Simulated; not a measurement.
# SiF2 (SMILES F[Si]F) at SVWN5/STO-3G

What is the electronic atomisation energy of SiF2 at SVWN5/STO-3G? 

Program for the calculation: unnamed code.

## (1) The molecule

The species is SiF2 (3 atoms), meant as a singlet with charge 0. SMILES: `F[Si]F`. The coordinates come from a GFN2-xTB relaxation.

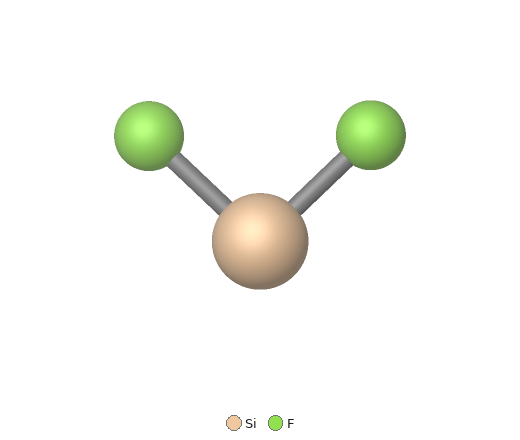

The structure, seen from a chosen angle (silicon light orange, fluorine green).

## (2) The energy at SVWN5/STO-3G

The input, job.yaml:

```yaml
basis:
  gaussian: {orbitals: STO-3G}
crystal:
  periodic: [false, false, false]
  atoms:
    - symbol: Si
      position_ang: [0.004220, -0.007680, -0.744810]
    - symbol: F
      position_ang: [1.165930, -0.017340, 0.380560]
    - symbol: F
      position_ang: [-1.170150, 0.025020, 0.364240]
hamiltonian: {xc: {name: SVWN5}}
accuracy: high
```

Run with:

```
$ dft run job.yaml --threads 1 --pin off --max-ram 2610MiB --events-out events.jsonl --progress --plain --runs-dir runs
```

The program printed:

```text
Warning: RAYON_NUM_THREADS=1 ignored (pool sized by the plan → 1); use --threads N
Functional definition: SVWN5
  name "SVWN5"
  exchange = slater_x
  correlation = vwn5_c
336 factors; integrals over basis functions are off by at most 3.3e-8 eV
mean field evaluation 1: about -13072.6404 eV, gradient 1.7e1 eV
mean field evaluation 2: about -13067.7738 eV, gradient 4.3e1 eV
mean field evaluation 4: about -13073.7940 eV, gradient 8.9e-1 eV
mean field evaluation 8: about -13073.7781 eV, gradient 8.7e-3 eV
mean field evaluation 16: about -13073.7782 eV, gradient 6.7e-8 eV
mean field -13073.77815017 eV, -480.4524852936 hartree, gradient 6.4e-8 eV, S^2 0.000000; 0 other end points of the search recorded, 0 dependent functions left out
reference -13073.77815137 eV, -480.4524853377 hartree; 16, 16 occupied and 3, 3 virtual orbitals, 336 factors
Total energy: -13073.77815137 eV, -480.4524853377 hartree
```

Wall time 0.58 s (1 thread of Arm Neoverse V1, shared host); peak memory 0.086 GiB.

## (3) The F atom

The input, in.yaml:

```yaml
crystal:
  periodic: [false, false, false]
  atoms:
    - {symbol: F, position_ang: [0.000000, 0.000000, 0.000000]}
basis:
  gaussian:
    orbitals: STO-3G
magnetization:
  spin_polarized: true
  initial_magnetization: 1
hamiltonian:
  xc: {name: SVWN5}
accuracy: high
```

Run the same way, it converges to -97.58875 Eh (log not shown).

## (4) The Si atom at the same level

The input, input.yaml:

```yaml
crystal:
  periodic: [false, false, false]
  atoms:
    - symbol: Si
      position_ang: [0.000000, 0.000000, 0.000000]
basis:
  gaussian:
    orbitals: STO-3G
magnetization:
  spin_polarized: true
  initial_magnetization: 2
hamiltonian:
  xc: {name: SVWN5}
accuracy: high
```

Run the same way, it converges to -284.74034 Eh (log not shown).

## (5) Outcome

At SVWN5/STO-3G:

| quantity | value |
| --- | --- |
| molecule: total energy | -480.45249 Eh |
| F atom: total energy | -97.58875 Eh |
| F atom: ⟨S²⟩ | 0.750 |
| Si atom: total energy | -284.74034 Eh |
| Si atom: ⟨S²⟩ | 2.000 |
| electronic atomisation energy | 14.548 eV |

Taking the molecule apart into free atoms costs 14.55 eV (1404 kJ/mol), before zero-point energy and without spin-orbit coupling. In a minimal basis such a difference can be off by several eV, whatever the method.
